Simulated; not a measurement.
# WC3: one candidate of a structure search, part 2 of 3

The task: take a trial cell of WC3 to zero force and stress.

DFT PBE, scalar-relativistic, plane waves, PAW. Earlier steps stand in the parts before.

## (4) Final relaxation

The end of the coarse run is made exact in the group found at a tolerance of 0.06 Å and reduced to its primitive cell.

The input, input.yaml:

```yaml
crystal:
  lattice:
    - [2.5433957733, 0.0, 0.0]
    - [-1.2716978867, 2.2026453516, 0.0]
    - [0.0, 0.0, 10.1344515454]
  atoms:
    - { symbol: W, position: [0.0, 0.0, 0.5063739466] }
    - { symbol: C, position: [0.0, 0.0, 0.3021358789] }
    - { symbol: C, position: [0.3333333333, 0.6666666667, 0.9663894872] }
    - { symbol: C, position: [0.6666666667, 0.3333333333, 0.9663894872] }
basis:
  ecutwfc: 420
kpoints:
  mp_grid: { grid: [24, 24, 6] }
hamiltonian:
  xc: pbe
scf:
  occupations: { method: gaussian, width: 0.1 }
output:
  forces: true
  stress: true
  eigenvalues: true
  write_density: true
  write_potential: true
  elf: true
  volumetric_format: npy
relax:
  adjacent_minimum: "off"
  f_tol: 0.01
  max_steps: 80
  cell: { stress_tol: 0.05 }
```

Command:

```sh
> dft run input.yaml --threads 1 --pin off --max-ram 2560MiB --backend cpu --events-out ev --progress --plain --runs-dir out
```

Output:

```text
Warning: RAYON_NUM_THREADS=1 ignored (pool sized by the plan → 1); use --threads N
[... 9 set-up lines as earlier in the session ...]
Crystal: 4 atoms, lattice volume = 56.775 Å³
Basis set: ecut = 420 eV, 1119 PW (Γ), exchange–correlation on 36×36×144 points (8 copies of the dense FFT grid, shifted against one another)
Bands: 17, of which v1, the nominal top of the filled ones, is band 13 counted from 1 (12 counted from 0)
[... 1 set-up line as earlier in the session ...]
Space group: P6mm (ITA 183), of the structure as read, at distance tolerance 3.8e-5 Å
k-points: 244 of 3456 (time reversal used)
[... 8 set-up lines as earlier in the session ...]
SCF iter   1: F=—  HF=-11131.100263 eV  |F-HF|=—  |Δ(HF+E_count)|=         —  Δρ=1.21e-2  dr2=2.11e-1  ethr=1.77e-3  ⟨swp⟩=5.8  Hψ=21642  notcnv=0
preconditioner: auto → LDOS  [metal: Δε(μ)=0.012 eV  Ē_g=8.345 eV  σ=0.100 eV  W_gap=0.07  n_scr=6 (ndim 8)  ℏωp=20.9 eV  f_vac=0.126  D(μ)=1.76/eV (n_scr^D=6)  β→1.0]
SCF iter   2: F=—  HF=-11131.081548 eV  |F-HF|=—  |Δ(HF+E_count)|=   1.87e-2  Δρ=7.74e-3  dr2=1.63e-1  ethr=8.13e-4  ⟨swp⟩=2.1  Hψ=8216  notcnv=0
SCF iter   3: F=—  HF=-11131.065424 eV  |F-HF|=—  |Δ(HF+E_count)|=   1.61e-2  Δρ=1.64e-3  dr2=8.40e-3  ethr=6.25e-4  ⟨swp⟩=2.1  Hψ=6534  notcnv=0
SCF iter   4: F=—  HF=-11131.064725 eV  |F-HF|=—  |Δ(HF+E_count)|=   6.99e-4  Δρ=5.20e-4  dr2=2.71e-4  ethr=3.23e-5  ⟨swp⟩=1.9  Hψ=5936  notcnv=0
SCF iter   5: F=—  HF=-11131.064746 eV  |F-HF|=—  |Δ(HF+E_count)|=   2.11e-5  Δρ=1.50e-4  dr2=2.52e-5  ethr=1.04e-6  ⟨swp⟩=2.3  Hψ=5711  notcnv=0
SCF iter   6: F=—  HF=-11131.064746 eV  |F-HF|=—  |Δ(HF+E_count)|=   8.21e-8  Δρ=5.60e-5  dr2=2.89e-6  ethr=9.68e-8  ⟨swp⟩=2.0  Hψ=5840  notcnv=0
SCF iter   7: F=—  HF=-11131.064747 eV  |F-HF|=—  |Δ(HF+E_count)|=   8.25e-7  Δρ=1.32e-5  dr2=4.05e-7  ethr=1.11e-8  ⟨swp⟩=2.1  Hψ=5904  notcnv=0
SCF iter   8: F=-11131.064747 eV  HF=-11131.064747 eV  |F-HF|=4.01e-8  |Δ(HF+E_count)|=   1.19e-7  Δρ=3.95e-6  dr2=5.70e-8  ethr=3.85e-10  ⟨swp⟩=10.2  Hψ=30098  notcnv=0
the search or the solves at the SCF's close seem to have found levels that the self-consistency loop had missed (the run counts 1). By its estimate they hold under 1e-12 electrons; where the run keeps them, the occupations were computed again with them
SCF 1 converged in 8 iterations: F = -11131.064747 eV  dr2 = 5.70e-8
relax step   1: F+E_penalty+E_count = -11131.06474720 eV  Δ(F+E_penalty+E_count) = +0.000e0 eV  max|allowed force component| = 2.506e-2 eV/Å  Δτ_max = 0.0000 Å  P = +0.853 GPa  Ω = 56.775 Å³  (8 SCF iters, dr2 threshold 1.00e-7 eV, accepted)
Crystal: 4 atoms, lattice volume = 57.467 Å³
Basis set: ecut = 420 eV, 1133 PW (Γ), exchange–correlation on 36×36×144 points (8 copies of the dense FFT grid, shifted against one another)
Initial density: handed on by an earlier stage of this run
Initial wavefunctions: those handed on with the density
iter 1 solved again at ethr=1.90e-3 eV; its pass at ethr=3.10e-3 eV (dr2=4.93e-1 eV) is discarded
SCF iter   1: F=—  HF=-11131.153974 eV  |F-HF|=—  |Δ(HF+E_count)|=         —  Δρ=3.28e-2  dr2=4.96e-1  ethr=1.90e-3  ⟨swp⟩=1.0  Hψ=29885  notcnv=0
preconditioner: auto → LDOS  [metal: Δε(μ)=0.018 eV  Ē_g=8.366 eV  σ=0.100 eV  W_gap=0.10  n_scr=6 (ndim 8)  ℏωp=20.8 eV  f_vac=0.154  D(μ)=1.99/eV (n_scr^D=8)  β→1.0]
SCF iter   2: F=—  HF=-11131.150860 eV  |F-HF|=—  |Δ(HF+E_count)|=   3.11e-3  Δρ=1.51e-2  dr2=4.94e-1  ethr=1.90e-3  ⟨swp⟩=2.5  Hψ=7490  notcnv=0
SCF iter   3: F=—  HF=-11131.065696 eV  |F-HF|=—  |Δ(HF+E_count)|=   8.52e-2  Δρ=2.64e-3  dr2=6.07e-3  ethr=1.90e-3  ⟨swp⟩=2.0  Hψ=8293  notcnv=0
SCF iter   4: F=—  HF=-11131.065308 eV  |F-HF|=—  |Δ(HF+E_count)|=   3.88e-4  Δρ=8.78e-4  dr2=1.26e-3  ethr=2.33e-5  ⟨swp⟩=2.1  Hψ=6306  notcnv=0
SCF iter   5: F=—  HF=-11131.065221 eV  |F-HF|=—  |Δ(HF+E_count)|=   8.74e-5  Δρ=2.59e-4  dr2=1.89e-4  ethr=4.84e-6  ⟨swp⟩=2.2  Hψ=5976  notcnv=0
SCF iter   6: F=—  HF=-11131.065218 eV  |F-HF|=—  |Δ(HF+E_count)|=   2.99e-6  Δρ=6.93e-5  dr2=9.21e-6  ethr=7.29e-7  ⟨swp⟩=1.6  Hψ=4348  notcnv=0
SCF iter   7: F=—  HF=-11131.065219 eV  |F-HF|=—  |Δ(HF+E_count)|=   1.06e-6  Δρ=2.13e-5  dr2=6.90e-7  ethr=3.54e-8  ⟨swp⟩=2.1  Hψ=5639  notcnv=0
SCF iter   8: F=-11131.065219 eV  HF=-11131.065219 eV  |F-HF|=8.64e-8  |Δ(HF+E_count)|=   1.06e-7  Δρ=8.46e-6  dr2=1.32e-7  ethr=1.54e-9  ⟨swp⟩=11.3  Hψ=33614  notcnv=0
SCF 2 converged in 8 iterations: F = -11131.065219 eV  dr2 = 1.32e-7
relax step   2: F+E_penalty+E_count = -11131.06521887 eV  Δ(F+E_penalty+E_count) = -4.717e-4 eV  max|allowed force component| = 2.247e-2 eV/Å  Δτ_max = 0.1391 Å  P = +0.075 GPa  Ω = 57.467 Å³  energy of the carried Pulay correction = -1.196e-3 eV  (8 SCF iters, dr2 threshold 4.00e-7 eV, accepted)
Crystal: 4 atoms, lattice volume = 57.514 Å³
iter 1 solved again at ethr=3.75e-4 eV; its pass at ethr=3.10e-3 eV (dr2=9.75e-2 eV) is discarded
SCF iter   1: F=—  HF=-11131.082145 eV  |F-HF|=—  |Δ(HF+E_count)|=         —  Δρ=1.34e-2  dr2=9.39e-2  ethr=3.75e-4  ⟨swp⟩=1.0  Hψ=28003  notcnv=0
preconditioner: auto → LDOS  [metal: Δε(μ)=0.016 eV  Ē_g=8.354 eV  σ=0.100 eV  W_gap=0.09  n_scr=6 (ndim 8)  ℏωp=20.8 eV  f_vac=0.148  D(μ)=2.51/eV (n_scr^D=8)  β→1.0]
SCF iter   2: F=—  HF=-11131.079476 eV  |F-HF|=—  |Δ(HF+E_count)|=   2.67e-3  Δρ=6.09e-3  dr2=5.49e-2  ethr=3.61e-4  ⟨swp⟩=2.0  Hψ=7086  notcnv=0
SCF iter   3: F=—  HF=-11131.066658 eV  |F-HF|=—  |Δ(HF+E_count)|=   1.28e-2  Δρ=1.31e-3  dr2=3.49e-3  ethr=2.11e-4  ⟨swp⟩=2.0  Hψ=6484  notcnv=0
SCF iter   4: F=—  HF=-11131.066362 eV  |F-HF|=—  |Δ(HF+E_count)|=   2.97e-4  Δρ=4.61e-4  dr2=6.69e-4  ethr=1.34e-5  ⟨swp⟩=1.7  Hψ=4687  notcnv=0
SCF iter   5: F=—  HF=-11131.066342 eV  |F-HF|=—  |Δ(HF+E_count)|=   1.95e-5  Δρ=1.50e-4  dr2=3.96e-5  ethr=2.57e-6  ⟨swp⟩=1.1  Hψ=4172  notcnv=0
SCF iter   6: F=—  HF=-11131.066329 eV  |F-HF|=—  |Δ(HF+E_count)|=   1.27e-5  Δρ=3.79e-5  dr2=1.92e-6  ethr=1.52e-7  ⟨swp⟩=2.1  Hψ=5940  notcnv=0
SCF iter   7: F=—  HF=-11131.066329 eV  |F-HF|=—  |Δ(HF+E_count)|=   2.01e-8  Δρ=1.21e-5  dr2=1.29e-7  ethr=7.38e-9  ⟨swp⟩=2.1  Hψ=5582  notcnv=0
SCF iter   8: F=-11131.066329 eV  HF=-11131.066329 eV  |F-HF|=1.31e-8  |Δ(HF+E_count)|=   7.02e-8  Δρ=3.53e-6  dr2=2.18e-8  ethr=2.44e-10  ⟨swp⟩=9.7  Hψ=29367  notcnv=0
the search or the solves at the SCF's close seem to have found levels that the self-consistency loop had missed (the run counts 2). By its estimate they hold under 1e-12 electrons; where the run keeps them, the occupations were computed again with them
SCF 3 converged in 8 iterations: F = -11131.066329 eV  dr2 = 2.18e-8
relax step   3: F+E_penalty+E_count = -11131.06632948 eV  Δ(F+E_penalty+E_count) = -1.111e-3 eV  max|allowed force component| = 1.408e-2 eV/Å  Δτ_max = 0.0537 Å  P = -0.022 GPa  Ω = 57.514 Å³  energy of the carried Pulay correction = -1.277e-3 eV  (8 SCF iters, dr2 threshold 6.35e-8 eV, accepted)
[... from here on, the SCF cycles and remarks between the steps are left out ...]
relax step   4: F+E_penalty+E_count = -11131.06630087 eV  Δ(F+E_penalty+E_count) = +2.862e-5 eV  max|allowed force component| = 1.385e-4 eV/Å  Δτ_max = 0.0187 Å  P = +0.019 GPa  Ω = 57.583 Å³  energy of the carried Pulay correction = -1.394e-3 eV  (8 SCF iters, dr2 threshold 1.24e-8 eV, accepted)
relax step   5: F+E_penalty+E_count = -11131.06794093 eV  Δ(F+E_penalty+E_count) = -1.640e-3 eV  max|allowed force component| = 1.350e-4 eV/Å  Δτ_max = 0.0000 Å  P = +0.054 GPa  Ω = 57.583 Å³  stress off target by 1.39e-1 GPa  SCF on the basis re-selected at this cell (its energy is not comparable with the rows above)  (6 SCF iters)
relax step   6: F+E_penalty+E_count = -11131.06763240 eV  Δ(F+E_penalty+E_count) = +3.085e-4 eV  max|allowed force component| = 6.468e-3 eV/Å  Δτ_max = 0.0121 Å  P = +0.031 GPa  Ω = 57.833 Å³  energy of the carried Pulay correction = -4.820e-4 eV  (7 SCF iters, dr2 threshold 4.82e-8 eV, accepted)
relax step   7: F+E_penalty+E_count = -11131.06667394 eV  Δ(F+E_penalty+E_count) = +9.585e-4 eV  max|allowed force component| = 8.967e-3 eV/Å  Δτ_max = 0.0205 Å  P = -0.001 GPa  Ω = 58.412 Å³  energy of the carried Pulay correction = -1.632e-3 eV  (8 SCF iters, dr2 threshold 4.78e-8 eV, accepted)
relax step   8: F+E_penalty+E_count = -11131.06659882 eV  Δ(F+E_penalty+E_count) = +7.512e-5 eV  max|allowed force component| = 9.095e-4 eV/Å  Δτ_max = 0.0008 Å  P = -0.009 GPa  Ω = 58.451 Å³  energy of the carried Pulay correction = -1.713e-3 eV  (5 SCF iters, dr2 threshold 8.50e-9 eV, accepted)
relax step   9: F+E_penalty+E_count = -11131.06846324 eV  Δ(F+E_penalty+E_count) = -1.864e-3 eV  max|allowed force component| = 9.106e-4 eV/Å  Δτ_max = 0.0000 Å  P = +0.012 GPa  Ω = 58.451 Å³  stress off target by 6.60e-2 GPa  SCF on the basis re-selected at this cell (its energy is not comparable with the rows above)  (7 SCF iters)
relax step  10: F+E_penalty+E_count = -11131.06780701 eV  Δ(F+E_penalty+E_count) = +6.562e-4 eV  max|allowed force component| = 2.193e-3 eV/Å  Δτ_max = 0.0151 Å  P = +0.033 GPa  Ω = 58.838 Å³  energy of the carried Pulay correction = -7.476e-4 eV  (8 SCF iters, dr2 threshold 1.09e-8 eV, accepted)
relax step  11: F+E_penalty+E_count = -11131.06758202 eV  Δ(F+E_penalty+E_count) = +2.250e-4 eV  max|allowed force component| = 1.176e-3 eV/Å  Δτ_max = 0.0056 Å  P = -0.012 GPa  Ω = 58.957 Å³  energy of the carried Pulay correction = -9.782e-4 eV  (10 SCF iters, accepted)
iter 1 solved again at ethr=2.62e-7 eV; its pass at ethr=3.10e-3 eV (dr2=6.80e-5 eV) is discarded
SCF iter   1: F=—  HF=-11131.068555 eV  |F-HF|=—  |Δ(HF+E_count)|=         —  Δρ=7.28e-5  dr2=5.00e-7  ethr=2.62e-7  ⟨swp⟩=3.2  Hψ=32925  notcnv=0
preconditioner: auto → LDOS  [metal: Δε(μ)=0.021 eV  Ē_g=8.340 eV  σ=0.100 eV  W_gap=0.12  n_scr=6 (ndim 8)  ℏωp=20.5 eV  f_vac=0.168  D(μ)=2.33/eV (n_scr^D=8)  β→1.0]
SCF iter   2: F=—  HF=-11131.068614 eV  |F-HF|=—  |Δ(HF+E_count)|=   5.83e-5  Δρ=6.10e-6  dr2=3.25e-8  ethr=1.92e-9  ⟨swp⟩=2.2  Hψ=6657  notcnv=0
SCF iter   3: F=—  HF=-11131.068614 eV  |F-HF|=—  |Δ(HF+E_count)|=   1.24e-9  Δρ=1.95e-6  dr2=4.40e-9  ethr=1.25e-10  ⟨swp⟩=2.0  Hψ=6410  notcnv=0
SCF iter   4: F=—  HF=-11131.068614 eV  |F-HF|=—  |Δ(HF+E_count)|=   1.95e-9  Δρ=6.84e-7  dr2=1.49e-9  ethr=1.69e-11  ⟨swp⟩=2.0  Hψ=6867  notcnv=0
SCF iter   5: F=—  HF=-11131.068614 eV  |F-HF|=—  |Δ(HF+E_count)|=  6.37e-11  Δρ=3.24e-7  dr2=3.88e-10  ethr=5.74e-12  ⟨swp⟩=1.1  Hψ=4175  notcnv=0
SCF iter   6: F=—  HF=-11131.068614 eV  |F-HF|=—  |Δ(HF+E_count)|=  1.46e-11  Δρ=1.02e-7  dr2=4.03e-11  ethr=1.49e-12  ⟨swp⟩=2.0  Hψ=4887  notcnv=0
SCF iter   7: F=-11131.068614 eV  HF=-11131.068614 eV  |F-HF|=1.82e-12  |Δ(HF+E_count)|=  3.64e-12  Δρ=3.23e-8  dr2=1.39e-12  ethr=1.00e-12  ⟨swp⟩=6.3  Hψ=19104  notcnv=0
SCF 12 converged in 7 iterations: F = -11131.068614 eV  dr2 = 1.39e-12
relax step  12: F+E_penalty+E_count = -11131.06861353 eV  Δ(F+E_penalty+E_count) = -1.032e-3 eV  max|allowed force component| = 1.242e-3 eV/Å  Δτ_max = 0.0000 Å  P = -0.006 GPa  Ω = 58.957 Å³  stress off target by 2.09e-2 GPa  SCF on the basis re-selected at this cell (its energy is not comparable with the rows above)  (7 SCF iters)
basis re-selected at this cell: Δ(F+E_penalty+E_count) = -1.032e-3 eV, ΔP = +0.006 GPa vs the last step (what re-selecting the basis moved, of the pressure what is left beyond the Pulay correction that the steps carried, after the strain that the cell walked since its last selection, with what the two solves' SCF thresholds leave and, on support functions, any second-order correction that the steps lacked; it is no measure of the basis error at this ecutwfc). This SCF's stress stands 2.09e-2 GPa from its target on what of the cell is left free (relax.cell.stress_tol is 5.00e-2 GPa) and its largest allowed force component is 1.24e-3 eV/Å (relax.f_tol is 1.00e-2 eV/Å): within both
SCF converged after 7 iterations
Free energy (F): -11131.068614 eV
Harris-Foulkes:  -11131.068614 eV  (|F-HF|=1.82e-12)
Internal energy: -11131.056982 eV  (E = F + TS)
E sigma→0 (E₀):  -11131.062798 eV
Entropy (-TS):   -0.011632 eV (-2.908 meV/atom)
Fermi energy:    7.004214 eV
--- Per-component energies (eV) ---
  E_band       = -288.802379
  E_kinetic    = 704.650873
  E_local      = -2903.911624  (includes V_loc(G=0)·N_el)
  E_nonlocal   = 84.928516
  E_hartree    = 1189.373699
  E_xc         = -405.737638
  E_vxc        = -410.177295  (∫ρ·V_xc dr)
  E_paw        = -8858.928934  (= ΣΔE_a)
  E_vpaw       = -143.040214  (= ΣTr[D̂ρ^β])
  E_aug_tail   = -0.000050  (compensation charges beyond the density's cutoff)
  E_ewald      = -941.431823
  E_smearing   = -0.011632  (= −TS)
  E_closure    = 0.000000  (closes the sum)
  Σ components = -11131.068614   (vs F -11131.068614, Δ=0.00e0)
--- Forces (eV/Å), atoms counted from 1 ---
  atom   1  W     -0.00000000     0.00000000    -0.00124116
  atom   2  C      0.00000000    -0.00000000     0.00106919
  atom   3  C      0.00000000     0.00000000     0.00008710
  atom   4  C     -0.00000000    -0.00000000     0.00008710
  max |Σ_I F_I| component: 2.21e-6 eV/Å
--- Stress (GPa, compression-positive) ---
       -0.019134       0.000000       0.000000
       -0.000000      -0.019134       0.000000
        0.000000       0.000000       0.020868
  P = ⅓ Tr σ = -0.0058 GPa (-0.058 kbar)
--- Band table (eV; the first three rows and the last of 244) ---
  k-point 0: bands = ["-66.2685", "-30.7067", "-29.3623", "-29.3623", "-10.9491", "-4.7349", "0.2216", "0.8842", "4.0876", "4.6967", "4.6967", "6.9711", "7.0418", "7.0418", "10.8104", "10.8104", "13.4356"]
  k-point 1: bands = ["-66.2685", "-30.7067", "-29.3623", "-29.3623", "-10.9490", "-4.7350", "0.2252", "0.8818", "4.0745", "4.6967", "4.6967", "7.0012", "7.0418", "7.0418", "10.8105", "10.8105", "13.4104"]
  k-point 2: bands = ["-66.2685", "-30.7067", "-29.3623", "-29.3623", "-10.9491", "-4.7353", "0.2325", "0.8773", "4.0489", "4.6967", "4.6967", "7.0418", "7.0418", "7.0617", "10.8103", "10.8103", "13.0973"]
  k-point 243: bands = ["-65.9412", "-31.0865", "-31.0865", "-30.2571", "-4.5249", "-4.5249", "-2.0785", "0.0763", "3.9765", "3.9765", "6.3527", "6.3527", "7.2041", "7.8173", "7.8173", "8.2688", "8.2688"]
--- Relaxed structure (9 steps of the walk, 9 accepted, 3 SCFs on fresh bases) ---
  F+E_penalty+E_count = -11131.06861353 eV   max|allowed force component| = 1.242e-3 eV/Å   (the final SCF, on the basis selected at the relaxed cell)
  cell:  # Å, volume = 58.9571 Å³
    - [2.548194920188324, 2.8921892407372298e-11, 1.7134956674809956e-18]
    - [-1.274097460119209, 2.2068015346630876, -8.567478337573309e-19]
    - [6.827619593246975e-18, 3.656399507196625e-32, 10.484315176144118]
  atoms:
    - { symbol: W, position: [-4.769468110435618e-20, 6.548054173684953e-31, 0.5057270651989916] }
    - { symbol: C, position: [4.661353543079143e-19, -6.153842980193697e-30, 0.30845805747573] }
    - { symbol: C, position: [0.3333333333333333, 0.6666666666666667, 0.9635518386126393] }
    - { symbol: C, position: [0.6666666666666669, 0.33333333333333326, 0.9635518386126393] }
```

Wall time 4.7 min (1 thread of Arm Neoverse V2, shared host); peak memory 0.55 GiB.

Step by step:

| step | energy from step 1 (eV/cell) | largest force component (eV/Å) | pressure (GPa) | volume (Å³) |
| --- | --- | --- | --- | --- |
| 1 | 0.0000 | 0.0251 | 0.85 | 56.78 |
| 2 | -0.0005 | 0.0225 | 0.08 | 57.47 |
| 3 | -0.0016 | 0.0141 | -0.02 | 57.51 |
| 4 | -0.0016 | 0.0001 | 0.02 | 57.58 |
| 5 | -0.0032 | 0.0001 | 0.05 | 57.58 |
| 6 | -0.0029 | 0.0065 | 0.03 | 57.83 |
| 7 | -0.0019 | 0.0090 | 0.00 | 58.41 |
| 8 | -0.0019 | 0.0009 | -0.01 | 58.45 |
| 9 | -0.0037 | 0.0009 | 0.01 | 58.45 |
| 10 | -0.0031 | 0.0022 | 0.03 | 58.84 |
| 11 | -0.0028 | 0.0012 | -0.01 | 58.96 |
| 12 | -0.0039 | 0.0012 | -0.01 | 58.96 |

Step 1 is the start. Steps 5, 9, 12 each repeat the geometry before them on a plane-wave basis chosen anew, so the energy can jump there without any move. The walk judges its steps with a correction for the finite basis (Pulay term) that this column leaves out, so accepted steps can climb here and lower ones be refused.

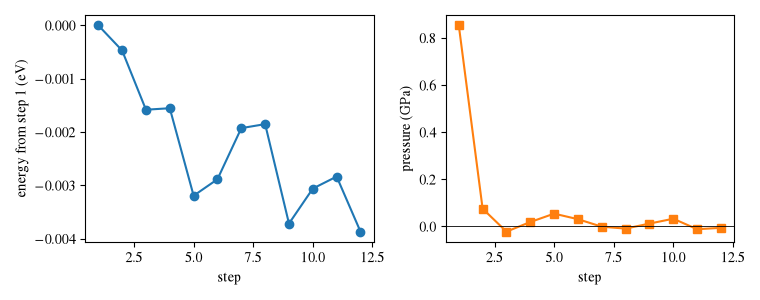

Energy and pressure along the relaxation.

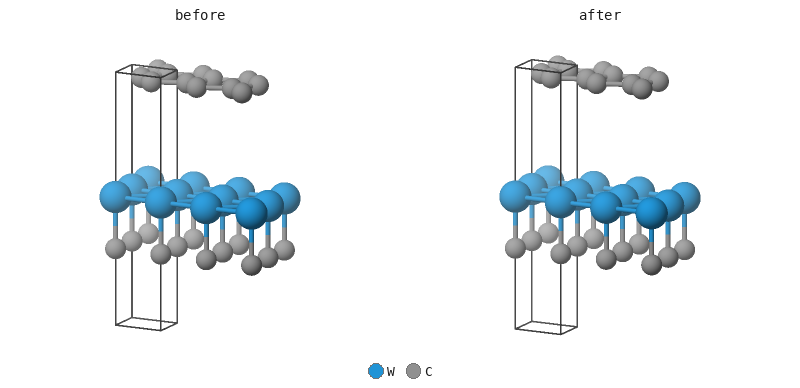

The structure before (left) and after (right) the relaxation, drawn at the same scale.

|  | before | after | change |
| --- | --- | --- | --- |
| a (Å) | 2.543 | 2.548 | +0.2 % |
| b (Å) | 2.543 | 2.548 | +0.2 % |
| c (Å) | 10.134 | 10.484 | +3.5 % |
| volume (Å³/atom) | 14.19 | 14.74 | +3.8 % |
| shortest distance (Å) | 1.468 | 1.471 | +0.2 % |
| space group (0.01 Å) | P6mm | P6mm | same |

Forces and stress were held to the start's 12 operations: a distortion of lower symmetry was not tested.

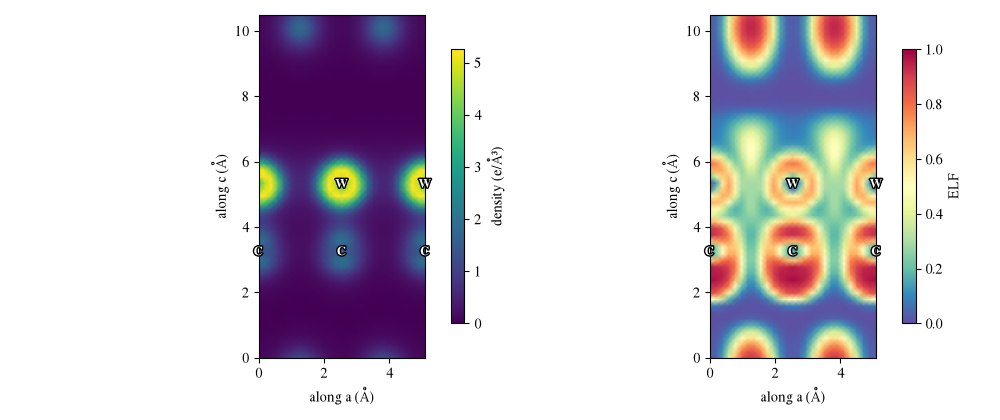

Density (left) and ELF (right) in a lattice plane of the grid's cell (edges 2.55 and 10.48 Å, at 0.000 of the third edge), which holds W and C. Only atoms in the plane are labelled. Both are smooth fields of the valence electrons: close to the nuclei they are not physical.

The highest ELF values outside the cores: 0.98 beside C, off the lines to its neighbours, 0.9 Å from C; 0.93 on the C–C line, 0.7 Å from C; 0.92 in the shell around C, 0.5 Å from C.

## (5) Variant: mp_grid.shift [0.5, 0.5, 0.5], eigensolver.kind davidson

The input, input.yaml:

```yaml
crystal:
  lattice:
    - [2.5481949202, 0.0, 0.0]
    - [-1.2740974601, 2.2068015347, 0.0]
    - [0.0, 0.0, 10.4843151761]
  atoms:
    - { symbol: W, position: [0.0, 0.0, 0.5057270652] }
    - { symbol: C, position: [0.0, 0.0, 0.3084580575] }
    - { symbol: C, position: [0.3333333333, 0.6666666667, 0.9635518386] }
    - { symbol: C, position: [0.6666666667, 0.3333333333, 0.9635518386] }
basis:
  ecutwfc: 420
kpoints:
  mp_grid: { grid: [24, 24, 6], shift: [0.5, 0.5, 0.5] }
hamiltonian:
  xc: pbe
scf:
  occupations: { method: gaussian, width: 0.1 }
  eigensolver: { kind: davidson }
output:
  forces: true
  eigenvalues: true
  stress: true
```

Command:

```sh
> dft run input.yaml --threads 1 --pin off --max-ram 2560MiB --backend cpu --events-out ev --progress --plain --runs-dir out
```

Output (excerpt; [...] marks lines left out):

```text
Warning: crystal.symmetry: narrowed to the stabiliser of the k-point mesh — unitary ops 12 → 4; excluded 8 operations that carry a point of the 24×24×6 mesh (shift [0.5, 0.5, 0.5]) off the mesh (the run samples exactly the mesh kpoints.mp_grid names, as under crystal.symmetry.detect: [...]
Warning: RAYON_NUM_THREADS=1 ignored (pool sized by the plan → 1); use --threads N
[...]
[... 4 set-up lines as earlier in the session ...]
[...]
  atom   1  W      0.00000000     0.00000000    -0.01376841
  atom   2  C      0.00000000     0.00000000     0.01342572
  atom   3  C     -0.02241512     0.01294137     0.00016726
  atom   4  C      0.02241512    -0.01294137     0.00016726
[...]
--- Stress (GPa, compression-positive) ---
       -0.082302      -0.010617       0.000000
       -0.010617      -0.094562       0.000000
        0.000000       0.000000      -0.054373
  P = ⅓ Tr σ = -0.0771 GPa (-0.771 kbar)
--- Band table (eV; the first three rows and the last of 468) ---
  k-point 0: bands = ["-66.2766", "-30.7120", "-29.4093", "-29.3832", "-10.9003", "-4.7113", "0.2922", "0.9358", "4.1017", "4.5952", "4.6557", "6.9505", "6.9573", "7.0989", "10.6904", "10.7705", "13.2424"]
[...]
```

Run time: 51 s. Hardware: 1 thread of Arm Neoverse V2, shared host; peak memory 0.5 GiB.

| run | ending | energy change | pressure (GPa) | gap (eV) | force (eV/Å) | cycles | time |
| --- | --- | --- | --- | --- | --- | --- | --- |
| step 4 | converged | 0 | 0.0 | 0.00 | 0.00 | - | 4.7 min |
| variant | converged | -0.3 meV/atom | -0.1 | 0.00 | 0.03 | 8 | 51 s |

Changing the k-point mesh and solver moves the energy by -0.3 meV/atom, and the largest force goes from 0.00 to 0.03 eV/Å. The energy is not variational in the mesh, so the sign tells nothing.

(Continued in part 3 of 3.)
